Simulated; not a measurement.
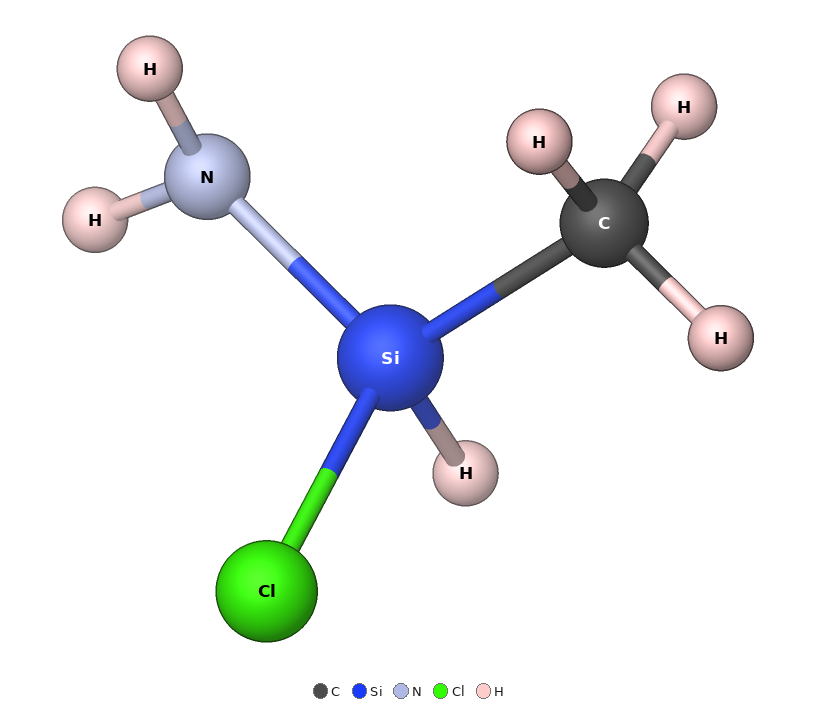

Starting geometry of the run.

The calculation was set up as follows.

```yaml
crystal:
  periodic: [false, false, false]
  atoms:
    - {symbol: C, position_ang: [-0.924340, 0.960315, -0.429601]}
    - {symbol: Si, position_ang: [-0.055585, -0.637614, -0.073375]}
    - {symbol: N, position_ang: [1.200848, -0.379168, 1.050771]}
    - {symbol: Cl, position_ang: [0.594921, -1.392457, -1.900839]}
    - {symbol: H, position_ang: [-1.719983, 0.809460, -1.161595]}
    - {symbol: H, position_ang: [-1.359451, 1.369694, 0.484975]}
    - {symbol: H, position_ang: [-0.226905, 1.694279, -0.841385]}
    - {symbol: H, position_ang: [-0.936542, -1.689533, 0.482583]}
    - {symbol: H, position_ang: [1.847478, 0.382613, 0.917600]}
    - {symbol: H, position_ang: [1.662661, -1.168691, 1.473766]}
basis:
  gaussian: {orbitals: def2-SVP}
hamiltonian: {xc: {name: revPBE}}
md: {timestep: 2 fs, n_steps: 50, ensemble: nvt_nose_hoover, temperature: 500, initial_velocities: maxwell_boltzmann, seed: 446}
```

It was started with:

```sh
dft run in.yaml --threads 2 --pin off --events-out ev --progress --plain --max-ram 32768MiB --backend cpu
```

Output (its end):

```
mean field -23013.98684155 eV, -845.7484169863 hartree, gradient 1.1e-5 eV, S^2 0.000000; 1 other end points of the search recorded, 0 dependent functions left out
the calculation of the forces begins
reference -23013.98688447 eV, -845.7484185638 hartree; 25, 25 occupied and 69, 69 virtual orbitals, 1069 factors
md step    50: t =   100.00 fs  T =   301.2 K  F+E_penalty+E_count = -23013.98684155 eV  E_kin = 0.311454 eV  conserved = -23013.82190403 eV  (28 SCF iters)
Total energy: -23013.98688447 eV, -845.7484185638 hartree
Atom 0 at    -0.926677     0.930190    -0.417704 Å, force     2.395163     2.522437     1.057730 eV/Å
Atom 1 at    -0.056216    -0.638701    -0.053707 Å, force     1.380264    -0.120528     0.172963 eV/Å
Atom 2 at     1.206444    -0.322192     1.185607 Å, force     0.238549    -0.454128    -0.319553 eV/Å
Atom 3 at     0.591502    -1.418181    -1.989794 Å, force    -0.174494     0.124878     0.890687 eV/Å
Atom 4 at    -1.743752     0.929319    -1.080456 Å, force    -2.027569    -0.425052    -0.805179 eV/Å
Atom 5 at    -1.106447     1.421510     0.594863 Å, force    -0.385710    -0.305000    -0.886513 eV/Å
Atom 6 at    -0.245720     1.671473    -0.974181 Å, force    -0.220389    -0.723980     0.659070 eV/Å
Atom 7 at    -1.019073    -1.554132     0.587695 Å, force    -0.082531    -0.680106    -0.020649 eV/Å
Atom 8 at     1.726925     0.603302     1.239575 Å, force    -0.497310    -1.562810    -0.214093 eV/Å
Atom 9 at     1.743245    -1.171428     1.553459 Å, force    -0.625974     1.624289    -0.534464 eV/Å
Dipole moment:     0.108776     0.291598     0.374734 e Å
```

The calculation finished and met its thresholds.

Cost: the calculation behind this (10 atoms in its input) took 58 s of wall time on 2 threads of AMD EPYC 7R13. The host was shared, so the time is rough. The program was a development build.
